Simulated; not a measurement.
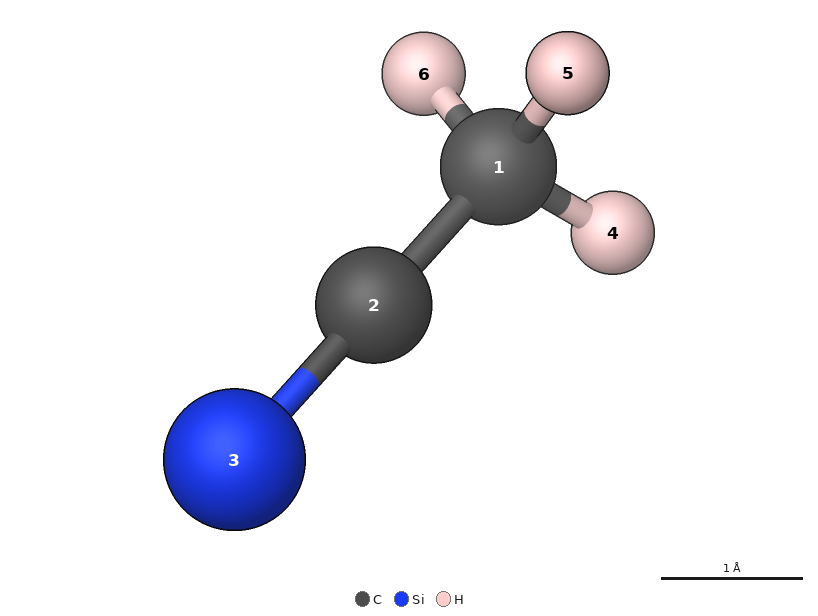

The view is orthographic, and the bar gives the scale. State: charge −1, singlet. The geometry was computed by an optimisation with PBE0-D4/def2-TZVPD. No frequency run is at hand to confirm it as a minimum.

Give an XYZ file in the frame of the picture: x to the right, y up, z towards the viewer, origin at the mean of the atomic positions.

```xyz
6
C2H3Si
C    0.33   0.37  -0.24
C   -0.55  -0.62   0.40
Si  -1.54  -1.71   1.11
H    1.14  -0.10  -0.82
H    0.82   1.03   0.49
H   -0.20   1.03  -0.94
```

The PBE0-D4/def2-TZVPD run behind this (6 atoms in its input) took 12 s of wall time on 2 threads of Arm Neoverse V2. The host was shared, so the time is rough. The program was a development build.
